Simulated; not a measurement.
# Lu2ReP: one candidate of a structure search, part 3 of 4

Aim: relax a trial structure of Lu2ReP and see where it ends, then test the end with a random kick.

DFT PBE, scalar-relativistic, plane waves, PAW. The steps go on from the part before.

### Step 5. Spin check on a coarse mesh

File input.yaml:

```yaml
crystal:
  lattice:
    - [4.6422186639, 0.0, 0.0]
    - [0.0, 4.6422186639, 0.0]
    - [0.0, 0.0, 3.5349473502]
  atoms:
    - { symbol: Lu, position: [0.0, 0.5, 0.5] }
    - { symbol: Lu, position: [0.5, 0.0, 0.5] }
    - { symbol: Re, position: [0.5, 0.5, 0.0], spin: 1.0 }
    - { symbol: P, position: [0.0, 0.0, 0.0] }
basis:
  ecutwfc: 420
kpoints:
  mp_grid: { grid: [4, 4, 6] }
hamiltonian:
  xc: pbe
scf:
  occupations: { method: gaussian, width: 0.1 }
  lower_state_search: "off"
output:
  forces: true
  stress: true
  eigenvalues: true
  populations: true
magnetization:
  spin_polarized: true
```

Launch:

```bash
> dft run input.yaml --threads 1 --pin off --max-ram 2560MiB --backend cpu --events-out ev --progress --plain --runs-dir out
```

What it wrote (excerpt; [...] marks lines left out):

```text
[...]
SCF converged after 17 iterations
Magnetization: 0.0000 μB (35.0000 up, 35.0000 down)
Absolute magnetization: 0.0000 μB (∫|ρ↑−ρ↓|, with the PAW one-centre terms)
Spin contamination: 0.0000 ħ² per cell (⟨S²⟩ above its minimum at these occupations)
[...]
       -0.289841       0.000000      -0.000000
        0.000000      -0.289841      -0.000000
       -0.000000      -0.000000       0.151148
  P = ⅓ Tr σ = -0.1428 GPa (-1.428 kbar)
--- Band table (eV; the first three rows and the last of 48) ---
[...]
--- Löwdin populations: 4 sites ---
  site symbol       q [e]    m [muB]
     0     Lu     24.9059    -0.0000
     1     Lu     24.9059    -0.0000
     2     Re     14.8908     0.0000
     3      P      5.0983    -0.0000
  spilling = 0.002846 (of n_electrons = 70.000000)
```

Wall time 16 s (1 thread of Arm Neoverse V2, shared host); peak memory 0.42 GiB.

By site:

```
atom  Löwdin electrons
 Lu1             24.91
 Lu2             24.91
 Re3             14.89
  P4              5.10
```

The Löwdin counts miss 0.20 of the 70 electrons, which the atomic orbitals do not span, so they are no charges.

The same cell is solved with trial moments on Re. The largest site moment that stays is 0.00 μB and the cell's total 0.00 μB. The workflow keeps spin only above 0.25 μB on a site, so the next run goes without spin.

### Step 6. Final relaxation

The end of the coarse run is made exact in the group found at a tolerance of 0.06 Å and reduced to its primitive cell.

File input.yaml:

```yaml
crystal:
  lattice:
    - [4.6422186639, 0.0, 0.0]
    - [0.0, 4.6422186639, 0.0]
    - [0.0, 0.0, 3.5349473502]
  atoms:
    - { symbol: Lu, position: [0.0, 0.5, 0.5] }
    - { symbol: Lu, position: [0.5, 0.0, 0.5] }
    - { symbol: Re, position: [0.5, 0.5, 0.0] }
    - { symbol: P, position: [0.0, 0.0, 0.0] }
basis:
  ecutwfc: 420
kpoints:
  mp_grid: { grid: [10, 10, 14] }
hamiltonian:
  xc: pbe
scf:
  occupations: { method: gaussian, width: 0.1 }
output:
  forces: true
  stress: true
  eigenvalues: true
  write_density: true
  write_potential: true
  elf: true
  volumetric_format: npy
relax:
  adjacent_minimum: "off"
  f_tol: 0.01
  max_steps: 80
  cell: { stress_tol: 0.05 }
```

Launch:

```bash
> dft run input.yaml --threads 1 --pin off --max-ram 2560MiB --backend cpu --events-out ev --progress --plain --runs-dir out
```

What it wrote:

```text
Warning: RAYON_NUM_THREADS=1 ignored (pool sized by the plan → 1); use --threads N
Engine: dft, aarch64-unknown-linux-gnu
Pseudopotentials: kind: paw
Pseudopotential: Lu, paw, valence charge 25, recommended cutoff 420 eV (normal), Lu.paw
Pseudopotential: Re, paw, valence charge 15, recommended cutoff 420 eV (normal), Re.paw
Pseudopotential: P, paw, valence charge 5, recommended cutoff 420 eV (normal), P.paw
Functional definition: PBE
  parameter kappa = 0.804
  parameter beta = 0.06672455060314922
  exchange = pbe_x(kappa = kappa, mu = beta*pi^2/3)
  correlation = pbe_c(beta = beta)
Crystal: 4 atoms, lattice volume = 76.179 Å³
Basis set: ecut = 420 eV, 1499 PW (Γ), exchange–correlation on 64×64×48 points (8 copies of the dense FFT grid, shifted against one another)
Bands: 42, of which v1, the nominal top of the filled ones, is band 35 counted from 1 (34 counted from 0)
Symmetry: 16 space group operations
Space group: P4/mmm (ITA 123), of the structure as read, at distance tolerance 4.2e-5 Å
k-points: 168 of 1400
Non-local potential: Lu, projectors of the file, l = 0: 3, l = 1: 2, l = 2: 2, l = 3: 3
Non-local potential: Re, projectors of the file, l = 0: 3, l = 1: 2, l = 2: 2, l = 3: 1
Non-local potential: P, projectors of the file, l = 0: 2, l = 1: 2, l = 2: 2
PAW form: soft (Blöchl's): semilocal exchange-correlation on the pseudo side does not see the compensation charge
PAW one-centre angular grid: Lu, 590 points (default); XC on 64 Gauss nodes
PAW one-centre angular grid: Re, 590 points (default); XC on 64 Gauss nodes
PAW one-centre angular grid: P, 110 points (default); XC on 64 Gauss nodes
Initial density: superposition of atomic densities (neutral atoms: chi_scale 0, normalization atom), corrected by the library's trained network
Initial wavefunctions: pseudopotential atomic-orbital guess
Functional: x = pbe(κ = 0.804, μ = 0.2195149727645171), c = pbe(β = 0.06672455060314922)
SCF iter   1: F=—  HF=-41089.940290 eV  |F-HF|=—  |Δ(HF+E_count)|=         —  Δρ=7.45e-3  dr2=2.85e-2  ethr=1.77e-3  ⟨swp⟩=6.8  Hψ=31788  notcnv=0  defer=13
preconditioner: auto → Kerker (q_TF=auto, 2.690 Å⁻¹)  [metal: Δε(μ)=0.008 eV  Ē_g=11.080 eV  σ=0.100 eV  W_gap=0.04  n_scr=26 (ndim 8)  ℏωp=32.4 eV  f_vac=0.000  D(μ)=2.34/eV (n_scr^D=18)]
SCF iter   2: F=—  HF=-41089.929280 eV  |F-HF|=—  |Δ(HF+E_count)|=   1.10e-2  Δρ=3.90e-3  dr2=9.03e-3  ethr=4.07e-5  ⟨swp⟩=2.5  Hψ=14980  notcnv=0  defer=49
SCF iter   3: F=—  HF=-41089.928660 eV  |F-HF|=—  |Δ(HF+E_count)|=   6.20e-4  Δρ=1.14e-3  dr2=9.62e-4  ethr=1.29e-5  ⟨swp⟩=2.0  Hψ=11943  notcnv=0  defer=49
SCF iter   4: F=—  HF=-41089.927960 eV  |F-HF|=—  |Δ(HF+E_count)|=   7.01e-4  Δρ=7.11e-4  dr2=2.98e-4  ethr=1.37e-6  ⟨swp⟩=3.0  Hψ=15725  notcnv=0  defer=49
SCF iter   5: F=—  HF=-41089.927852 eV  |F-HF|=—  |Δ(HF+E_count)|=   1.08e-4  Δρ=3.23e-4  dr2=9.07e-5  ethr=4.26e-7  ⟨swp⟩=2.8  Hψ=15022  notcnv=0  defer=49
SCF iter   6: F=—  HF=-41089.927870 eV  |F-HF|=—  |Δ(HF+E_count)|=   1.78e-5  Δρ=7.93e-5  dr2=7.76e-6  ethr=1.30e-7  ⟨swp⟩=2.0  Hψ=10716  notcnv=0  defer=49
SCF iter   7: F=—  HF=-41089.927868 eV  |F-HF|=—  |Δ(HF+E_count)|=   1.93e-6  Δρ=2.61e-5  dr2=6.14e-7  ethr=1.11e-8  ⟨swp⟩=2.1  Hψ=12502  notcnv=0  defer=49
SCF iter   8: F=-41089.927867 eV  HF=-41089.927867 eV  |F-HF|=3.25e-8  |Δ(HF+E_count)|=   2.48e-7  Δρ=6.09e-6  dr2=2.91e-8  ethr=1.43e-10  ⟨swp⟩=17.4  Hψ=82522  notcnv=0
SCF 1 converged in 8 iterations: F = -41089.927867 eV  dr2 = 2.91e-8
relax step   1: F+E_penalty+E_count = -41089.92786735 eV  Δ(F+E_penalty+E_count) = +0.000e0 eV  max|allowed force component| = 3.958e-28 eV/Å  Δτ_max = 0.0000 Å  P = +0.237 GPa  Ω = 76.179 Å³  (8 SCF iters, dr2 threshold 1.00e-7 eV, accepted)
Crystal: 4 atoms, lattice volume = 76.583 Å³
Initial density: handed on by an earlier stage of this run
Initial wavefunctions: those handed on with the density
iter 1 solved again at ethr=7.01e-7 eV; its pass at ethr=3.10e-3 eV (dr2=4.90e-4 eV) is discarded
SCF iter   1: F=—  HF=-41089.927442 eV  |F-HF|=—  |Δ(HF+E_count)|=         —  Δρ=7.86e-4  dr2=4.86e-4  ethr=7.01e-7  ⟨swp⟩=3.9  Hψ=48553  notcnv=0
preconditioner: auto → Kerker (q_TF=auto, 2.688 Å⁻¹)  [metal: Δε(μ)=0.012 eV  Ē_g=11.042 eV  σ=0.100 eV  W_gap=0.07  n_scr=26 (ndim 8)  ℏωp=32.3 eV  f_vac=0.000  D(μ)=2.43/eV (n_scr^D=18)]
SCF iter   2: F=—  HF=-41089.927397 eV  |F-HF|=—  |Δ(HF+E_count)|=   4.49e-5  Δρ=4.38e-4  dr2=1.58e-4  ethr=6.95e-7  ⟨swp⟩=2.3  Hψ=10641  notcnv=0
SCF iter   3: F=—  HF=-41089.927449 eV  |F-HF|=—  |Δ(HF+E_count)|=   5.27e-5  Δρ=2.12e-4  dr2=2.07e-5  ethr=2.25e-7  ⟨swp⟩=2.7  Hψ=14872  notcnv=0
SCF iter   4: F=—  HF=-41089.927421 eV  |F-HF|=—  |Δ(HF+E_count)|=   2.87e-5  Δρ=6.90e-5  dr2=3.35e-6  ethr=2.96e-8  ⟨swp⟩=3.0  Hψ=16042  notcnv=0
SCF iter   5: F=—  HF=-41089.927421 eV  |F-HF|=—  |Δ(HF+E_count)|=   4.85e-8  Δρ=3.01e-5  dr2=8.78e-7  ethr=4.78e-9  ⟨swp⟩=2.1  Hψ=12851  notcnv=0
SCF iter   6: F=-41089.927420 eV  HF=-41089.927420 eV  |F-HF|=1.96e-8  |Δ(HF+E_count)|=   1.36e-7  Δρ=9.38e-6  dr2=6.09e-8  ethr=5.71e-10  ⟨swp⟩=14.8  Hψ=86474  notcnv=0
SCF 2 converged in 6 iterations: F = -41089.927420 eV  dr2 = 6.09e-8
relax step   2: F+E_penalty+E_count = -41089.92742046 eV  Δ(F+E_penalty+E_count) = +4.469e-4 eV  max|allowed force component| = 1.765e-29 eV/Å  Δτ_max = 0.0000 Å  P = -0.481 GPa  Ω = 76.583 Å³  energy of the carried Pulay correction = -1.803e-4 eV  (6 SCF iters, dr2 threshold 4.00e-7 eV, rejected (line search))
Crystal: 4 atoms, lattice volume = 76.306 Å³
iter 1 solved again at ethr=3.46e-7 eV; its pass at ethr=3.10e-3 eV (dr2=2.42e-4 eV) is discarded
SCF iter   1: F=—  HF=-41089.928326 eV  |F-HF|=—  |Δ(HF+E_count)|=         —  Δρ=4.11e-4  dr2=1.45e-4  ethr=3.46e-7  ⟨swp⟩=3.7  Hψ=45454  notcnv=0
preconditioner: auto → Kerker (q_TF=auto, 2.689 Å⁻¹)  [metal: Δε(μ)=0.005 eV  Ē_g=11.041 eV  σ=0.100 eV  W_gap=0.03  n_scr=26 (ndim 8)  ℏωp=32.4 eV  f_vac=0.000  D(μ)=2.47/eV (n_scr^D=18)]
SCF iter   2: F=—  HF=-41089.928310 eV  |F-HF|=—  |Δ(HF+E_count)|=   1.54e-5  Δρ=2.25e-4  dr2=4.66e-5  ethr=2.07e-7  ⟨swp⟩=2.0  Hψ=9912  notcnv=0
SCF iter   3: F=—  HF=-41089.928349 eV  |F-HF|=—  |Δ(HF+E_count)|=   3.86e-5  Δρ=9.89e-5  dr2=3.83e-6  ethr=6.66e-8  ⟨swp⟩=2.1  Hψ=11959  notcnv=0
SCF iter   4: F=—  HF=-41089.928344 eV  |F-HF|=—  |Δ(HF+E_count)|=   4.77e-6  Δρ=4.05e-5  dr2=1.12e-6  ethr=5.47e-9  ⟨swp⟩=3.0  Hψ=16402  notcnv=0
SCF iter   5: F=—  HF=-41089.928344 eV  |F-HF|=—  |Δ(HF+E_count)|=   1.35e-7  Δρ=3.30e-5  dr2=9.54e-7  ethr=1.60e-9  ⟨swp⟩=2.5  Hψ=13770  notcnv=0
SCF iter   6: F=—  HF=-41089.928344 eV  |F-HF|=—  |Δ(HF+E_count)|=   1.91e-7  Δρ=1.39e-5  dr2=1.47e-7  ethr=1.36e-9  ⟨swp⟩=2.0  Hψ=10897  notcnv=0
SCF iter   7: F=—  HF=-41089.928344 eV  |F-HF|=—  |Δ(HF+E_count)|=   1.18e-8  Δρ=3.78e-6  dr2=9.37e-9  ethr=2.10e-10  ⟨swp⟩=2.2  Hψ=12858  notcnv=0
SCF iter   8: F=—  HF=-41089.928344 eV  |F-HF|=—  |Δ(HF+E_count)|=   1.98e-9  Δρ=1.19e-6  dr2=1.16e-9  ethr=1.34e-11  ⟨swp⟩=2.2  Hψ=12846  notcnv=0
SCF iter   9: F=—  HF=-41089.928344 eV  |F-HF|=—  |Δ(HF+E_count)|=  2.76e-10  Δρ=1.77e-7  dr2=4.58e-11  ethr=1.66e-12  ⟨swp⟩=2.1  Hψ=12706  notcnv=0
SCF iter  10: F=-41089.928344 eV  HF=-41089.928344 eV  |F-HF|=0.00e0  |Δ(HF+E_count)|=  2.91e-11  Δρ=7.45e-8  dr2=4.12e-12  ethr=1.00e-12  ⟨swp⟩=8.8  Hψ=51308  notcnv=0
the search or the solves at the SCF's close seem to have found levels that the self-consistency loop had missed (the run counts 1). By its estimate they hold under 1e-12 electrons; where the run keeps them, the occupations were computed again with them
SCF 3 converged in 10 iterations: F = -41089.928344 eV  dr2 = 4.12e-12
relax step   3: F+E_penalty+E_count = -41089.92834409 eV  Δ(F+E_penalty+E_count) = -4.767e-4 eV  max|allowed force component| = 1.078e-28 eV/Å  Δτ_max = 0.0000 Å  P = -0.017 GPa  Ω = 76.306 Å³  energy of the carried Pulay correction = -5.597e-5 eV  (10 SCF iters, accepted)
Initial wavefunctions: pseudopotential atomic-orbital guess (no wavefunctions were taken with the density)
iter 1 solved again at ethr=4.15e-7 eV; its pass at ethr=3.10e-3 eV (dr2=2.91e-4 eV) is discarded
SCF iter   1: F=—  HF=-41089.928360 eV  |F-HF|=—  |Δ(HF+E_count)|=         —  Δρ=7.69e-6  dr2=9.28e-9  ethr=4.15e-7  ⟨swp⟩=4.6  Hψ=59227  notcnv=0
eigensolver tolerance schedule: the retry pair's looser diagonalisation over-reported the residual by 31299.99 of it (diagonalisation noise at an unbounded share of the residual, at the tolerance the schedule requests for it); recorded, not acted on — ethr = c·dr2/N_el stays at c = 1.0e-1
preconditioner: auto → Kerker (q_TF=auto, 2.689 Å⁻¹)  [metal: Δε(μ)=0.006 eV  Ē_g=11.042 eV  σ=0.100 eV  W_gap=0.04  n_scr=26 (ndim 8)  ℏωp=32.4 eV  f_vac=0.000  D(μ)=2.47/eV (n_scr^D=18)]
SCF iter   2: F=—  HF=-41089.928397 eV  |F-HF|=—  |Δ(HF+E_count)|=   3.69e-5  Δρ=4.25e-6  dr2=3.86e-9  ethr=1.33e-11  ⟨swp⟩=5.1  Hψ=28523  notcnv=0
SCF iter   3: F=—  HF=-41089.928397 eV  |F-HF|=—  |Δ(HF+E_count)|=  4.80e-10  Δρ=2.66e-6  dr2=1.03e-9  ethr=5.52e-12  ⟨swp⟩=2.9  Hψ=15529  notcnv=0
SCF iter   4: F=—  HF=-41089.928397 eV  |F-HF|=—  |Δ(HF+E_count)|=  7.57e-10  Δρ=1.37e-6  dr2=4.35e-10  ethr=1.48e-12  ⟨swp⟩=2.1  Hψ=12535  notcnv=0
iter 5 did not close the SCF: its close was put off for the readings that it lacked (scf_convergence_deferred on its scf_iter line)
SCF iter   5: F=-41089.928397 eV  HF=-41089.928397 eV  |F-HF|=7.28e-12  |Δ(HF+E_count)|=  1.09e-10  Δρ=1.68e-7  dr2=2.33e-11  ethr=1.00e-12  ⟨swp⟩=2.0  Hψ=12221  notcnv=0
SCF iter   6: F=-41089.928397 eV  HF=-41089.928397 eV  |F-HF|=1.46e-11  |Δ(HF+E_count)|=  2.18e-11  Δρ=5.71e-8  dr2=1.27e-12  ethr=1.00e-12  ⟨swp⟩=8.7  Hψ=52728  notcnv=0
SCF 4 converged in 6 iterations: F = -41089.928397 eV  dr2 = 1.27e-12
relax step   4: F+E_penalty+E_count = -41089.92839711 eV  Δ(F+E_penalty+E_count) = -5.301e-5 eV  max|allowed force component| = 6.794e-29 eV/Å  Δτ_max = 0.0000 Å  P = -0.016 GPa  Ω = 76.306 Å³  stress off target by 2.10e-2 GPa  SCF on the basis re-selected at this cell (its energy is not comparable with the rows above)  (6 SCF iters)
basis re-selected at this cell: Δ(F+E_penalty+E_count) = -5.301e-5 eV, ΔP = +0.001 GPa vs the last step (what re-selecting the basis moved, of the pressure what is left beyond the Pulay correction that the steps carried, after the strain that the cell walked since its last selection, with what the two solves' SCF thresholds leave and, on support functions, any second-order correction that the steps lacked; it is no measure of the basis error at this ecutwfc). This SCF's stress stands 2.10e-2 GPa from its target on what of the cell is left free (relax.cell.stress_tol is 5.00e-2 GPa) and its largest allowed force component is 6.79e-29 eV/Å (relax.f_tol is 1.00e-2 eV/Å): within both
SCF converged after 6 iterations
Free energy (F): -41089.928397 eV
Harris-Foulkes:  -41089.928397 eV  (|F-HF|=1.46e-11)
Internal energy: -41089.916055 eV  (E = F + TS)
E sigma→0 (E₀):  -41089.922226 eV
Entropy (-TS):   -0.012342 eV (-3.086 meV/atom)
Fermi energy:    17.104552 eV
--- Per-component energies (eV) ---
  E_band       = 82.060701
  E_kinetic    = 1455.380360
  E_local      = -14174.284214  (includes V_loc(G=0)·N_el)
  E_nonlocal   = 1236.815130
  E_hartree    = 5948.676762
  E_xc         = -904.218773
  E_vxc        = -884.969413  (∫ρ·V_xc dr)
  E_paw        = -23977.744706  (= ΣΔE_a)
  E_vpaw       = 551.765205  (= ΣTr[D̂ρ^β])
  E_aug_tail   = -0.000003  (compensation charges beyond the density's cutoff)
  E_ewald      = -10674.540610
  E_smearing   = -0.012342  (= −TS)
  E_closure    = -0.000000  (closes the sum)
  Σ components = -41089.928397   (vs F -41089.928397, Δ=0.00e0)
--- Forces (eV/Å), atoms counted from 1 ---
  atom   1  Lu    -0.00000000     0.00000000     0.00000000
  atom   2  Lu    -0.00000000    -0.00000000     0.00000000
  atom   3  Re     0.00000000    -0.00000000     0.00000000
  atom   4  P      0.00000000     0.00000000    -0.00000000
  max |Σ_I F_I| component: 1.35e-28 eV/Å
--- Stress (GPa, compression-positive) ---
       -0.021018      -0.000000      -0.000000
       -0.000000      -0.021018       0.000000
       -0.000000       0.000000      -0.007336
  P = ⅓ Tr σ = -0.0165 GPa (-0.165 kbar)
--- Band table (eV; the first three rows and the last of 168) ---
  k-point 0: bands = ["-61.8647", "-38.2927", "-38.2514", "-23.8297", "-23.8297", "-23.7391", "-9.2782", "-9.2782", "-8.9545", "-8.8659", "-8.8214", "-8.8214", "5.6437", "11.9481", "12.7922", "12.7922", "12.7939", "12.8746", "12.8772", "12.8772", "12.8847", "12.8847", "12.9049", "12.9311", "12.9388", "12.9388", "12.9509", "12.9782", "14.1254", "14.6447", "14.7576", "14.7904", "14.7904", "15.7087", "15.7087", "16.9401", "18.9079", "20.2949", "20.4809", "20.8627", "20.8627", "22.4103"]
  k-point 1: bands = ["-61.8647", "-38.2924", "-38.2510", "-23.8293", "-23.8293", "-23.7410", "-9.2773", "-9.2773", "-8.9684", "-8.8771", "-8.8214", "-8.8214", "5.7025", "12.0308", "12.7943", "12.7946", "12.7946", "12.8691", "12.8767", "12.8767", "12.8846", "12.8846", "12.9006", "12.9320", "12.9401", "12.9401", "12.9506", "12.9757", "14.2183", "14.6472", "14.6954", "14.6954", "14.8098", "15.7582", "15.7582", "16.4909", "19.3943", "20.2034", "20.5478", "20.9413", "20.9413", "22.4809"]
  k-point 2: bands = ["-61.8646", "-38.2915", "-38.2500", "-23.8283", "-23.8283", "-23.7466", "-9.2749", "-9.2749", "-9.0069", "-8.9083", "-8.8213", "-8.8213", "5.8739", "12.2570", "12.8021", "12.8021", "12.8026", "12.8546", "12.8749", "12.8749", "12.8847", "12.8847", "12.8907", "12.9427", "12.9438", "12.9438", "12.9499", "12.9694", "14.4683", "14.4683", "14.4815", "14.4937", "14.9633", "15.8633", "15.8633", "15.9061", "19.9391", "20.2100", "20.7514", "21.1360", "21.1360", "22.0038"]
  k-point 167: bands = ["-61.8637", "-38.2647", "-38.2647", "-23.8261", "-23.8261", "-23.7874", "-9.3997", "-9.1659", "-9.1241", "-9.1241", "-8.8886", "-8.6938", "6.8128", "12.7275", "12.7834", "12.7834", "12.8369", "12.8799", "12.8950", "12.8950", "12.9115", "12.9201", "12.9201", "12.9297", "12.9474", "12.9660", "12.9815", "13.6094", "13.7637", "13.9693", "13.9693", "14.5976", "14.5976", "15.6904", "16.9631", "18.3455", "18.3455", "18.5272", "18.8624", "20.3169", "22.6616", "22.6616"]
--- Relaxed structure (3 steps of the walk, 2 accepted, 1 SCFs on fresh bases) ---
  F+E_penalty+E_count = -41089.92839711 eV   max|allowed force component| = 6.794e-29 eV/Å   (the final SCF, on the basis selected at the relaxed cell)
  cell:  # Å, volume = 76.3058 Å³
    - [4.6369685854819584, 3.690847338250326e-34, 6.327166865571987e-34]
    - [3.690847338250326e-34, 4.6369685854819584, 1.5817917163929968e-34]
    - [5.620998045524967e-34, 1.2044995811839217e-34, 3.548862790107352]
  atoms:
    - { symbol: Lu, position: [-1.7649309992537294e-35, 0.5, 0.5000000000000001] }
    - { symbol: Lu, position: [0.5, 1.1648038158633398e-37, 0.5000000000000001] }
    - { symbol: Re, position: [0.5, 0.5, 2.1382117680737565e-50] }
    - { symbol: P, position: [1.5917297361992755e-35, -2.8866877175742513e-37, 5.147557589468029e-85] }
```

Run time: 2.2 min. Hardware: 1 thread of Arm Neoverse V2, shared host; peak memory 0.65 GiB.

Relaxation path:

```csv
step,energy from step 1 (eV/cell),largest force component (eV/Å),pressure (GPa),volume (Å³)
1,0.0000,0.0000,0.24,76.18
2,0.0004,0.0000,-0.48,76.58
3,-0.0005,0.0000,-0.02,76.31
4,-0.0005,0.0000,-0.02,76.31
```

Step 1 is the start. Step 4 repeats the geometry before it on a plane-wave basis chosen anew for that cell, so its energy need not be comparable with the rows above. Step 2 was tried and not accepted.

|  | before | after | change |
| --- | --- | --- | --- |
| a (Å) | 4.642 | 4.637 | -0.1 % |
| b (Å) | 4.642 | 4.637 | -0.1 % |
| c (Å) | 3.535 | 3.549 | +0.4 % |
| volume (Å³/atom) | 19.04 | 19.08 | +0.2 % |
| shortest distance (Å) | 2.917 | 2.920 | +0.1 % |
| space group (0.01 Å) | P4/mmm | P4/mmm | same |

The run keeps the 16 symmetry operations of the start, so it could not have lowered the symmetry.

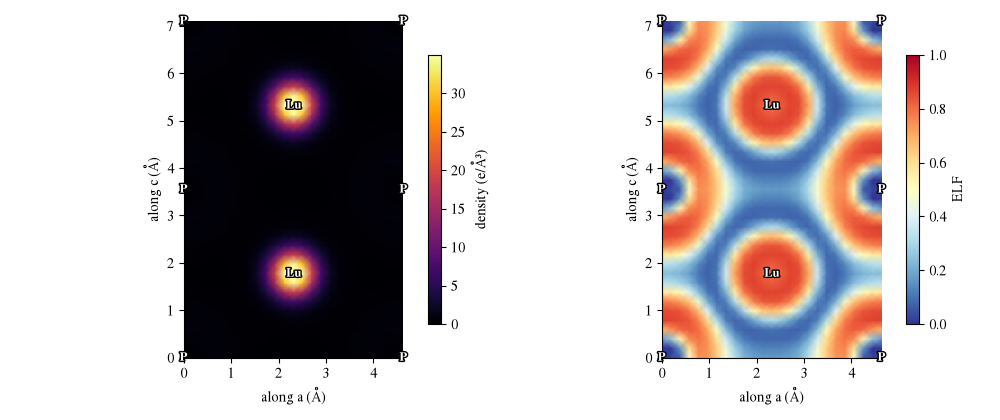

Density (left) and ELF (right) in a lattice plane of the grid's cell (edges 4.64 and 3.55 Å, at 0.000 of the third edge), which holds Lu and P. Only atoms in the plane are labelled; the density scale stops at 34.98 e/Å³. Both are smooth fields of the valence electrons: close to the nuclei they are not physical.

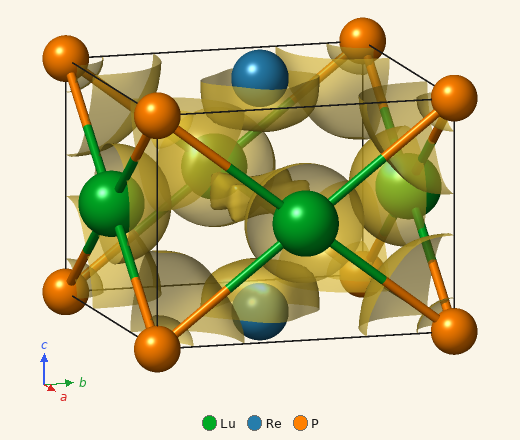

Surface of ELF = 0.46, drawn in one cell.

The highest ELF values outside the cores: 0.87 beside P, off the lines to its neighbours, 0.8 Å from P; 0.52 between the atoms, 1.8 Å from Re.

### Step 7. The same system, input altered

File input.yaml:

```yaml
crystal:
  lattice:
    - [4.6369685855, 0.0, 0.0]
    - [0.0, 4.6369685855, 0.0]
    - [0.0, 0.0, 3.5488627901]
  atoms:
    - { symbol: Lu, position: [0.0, 0.5, 0.5] }
    - { symbol: Lu, position: [0.5, 0.0, 0.5] }
    - { symbol: Re, position: [0.5, 0.5, 0.0] }
    - { symbol: P, position: [0.0, 0.0, 0.0] }
basis:
  ecutwfc: 420
kpoints:
  mp_grid: { grid: [10, 10, 14] }
hamiltonian:
  xc: pbe96
scf:
  occupations: { method: gaussian, width: 0.1 }
  max_iter: 100
output:
  forces: true
  eigenvalues: true
  stress: true
```

Launch:

```bash
> dft run input.yaml --threads 1 --pin off --max-ram 2560MiB --backend cpu --events-out ev --progress --plain --runs-dir out
```

What it wrote:

```text
Error: YAML parse error: error: line 16 column 7: hamiltonian.xc: unknown variant `pbe96`, expected one of `lda`, `lda-pw`, `pw92`, `pbe`, `pbesol`, `rpbe`, `revpbe`, `blyp`, `pbe0`, `revpbe0`, `b3lyp`, `b3lyp5`, `hse06`, `wpbeh`, `hiss`, `lc_wpbe`, `cam_b3lyp`, `hf`, `r2scan`, `r2scanh`, `r2scan0`, `r2scan50`
  --> <input>:16:7
   |
14 |   mp_grid: { grid: [10, 10, 14] }
15 | hamiltonian:
16 |   xc: pbe96
   |       ^ hamiltonian.xc: unknown variant `pbe96`, expected one of `lda`, `lda-pw`, `pw92`, `pbe`, `pbesol`, `rpbe`, `revpbe`, `blyp`, `pbe0`, `revpbe0`, `b3lyp`, `b3lyp5`, `hse06`, `wpbeh`, `hiss`, `lc_wpbe`, `cam_b3lyp`, `hf`, `r2scan`, `r2scanh`, `r2scan0`, `r2scan50`
17 | scf:
18 |   occupations: { method: gaussian, width: 0.1 }
   |
```

It took 0.02 s on 1 thread of Arm Neoverse V2, shared host; peak memory 0.022 GiB.

### Step 8. Diagnosis

The program refused the input before any cycle. Its message: «line 16 column 7: hamiltonian.xc: unknown variant `pbe96`, expected one of `lda`, `lda-pw`, `pw92`, `pbe`, `pbesol`, `rpbe`, `revpbe`, `blyp`, ...»

The suspect setting: hamiltonian.xc is pbe96. The functional or method isn't one that the program knows by that name.

The cure: set hamiltonian.xc to pbe. Any name on the list would pass the check; a listed functional of a like name need not be the same functional.

(Continued in part 4 of 4.)
